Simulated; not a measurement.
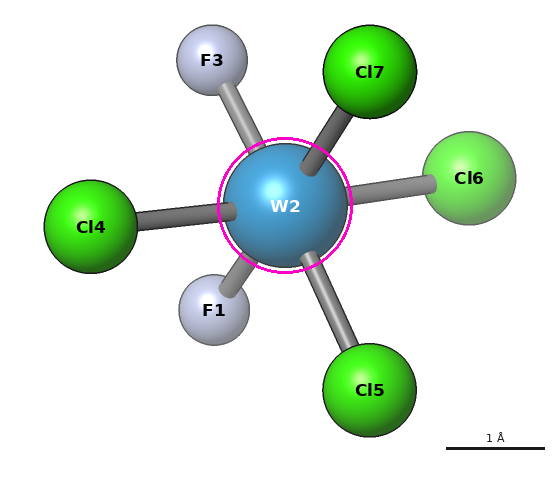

Orthographic view. Atoms fade into the background with distance from the viewer. Charge 0, singlet. Computed geometry: PBE-D4/def2-SVP optimisation. No frequency run is at hand to confirm it as a minimum.

Question: Name the neighbours of the circled atom.

Answer: The circled atom is W2; it is bonded to F1, F3, Cl4, Cl5, Cl6, Cl7.

Question: Which two atoms are farthest apart in space?

Answer: Cl4 and Cl6, 4.62 Å.

Question: Which atom is nearest the viewer?

Answer: Cl7, 1.6 Å in front of the mean position.

Cost: the run behind this (7 atoms in its input) took 38 s on 4 threads of Intel Xeon Platinum 8259CL. The host was shared, so the time is rough. The program was a development build.
